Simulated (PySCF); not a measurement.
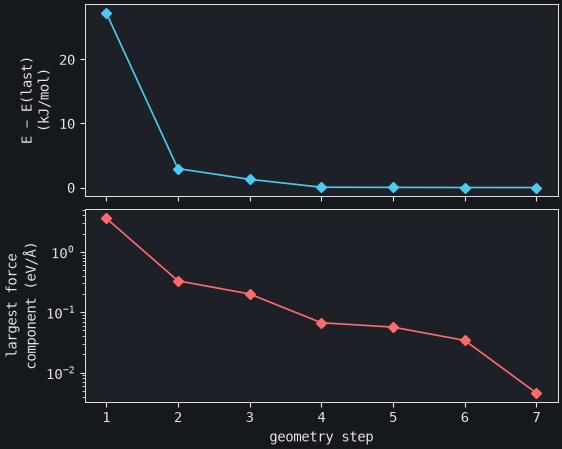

History of a geometry optimisation. ZrOH2 molecule; RKS-based PBE0, Zr def2-TZVP with ECP28, O def2-TZVP, H def2-TZVP; non-relativistic Hamiltonian with scalar-relativistic core potentials; density fitting (PySCF 2.14.0). The start has point group C2v, which is kept. A held symmetry can leave a saddle point.

The optimisation met its thresholds at geometry 7, counting the start as the first. The energy fell by about 27 kJ/mol from the first step to the last. The largest force component goes from about 3.6 eV/Å at the start to 5 × 10⁻³ eV/Å at the end.

Cost: the PySCF run behind this (4 atoms in its input) took 4.5 s on 4 threads (processor not recorded).
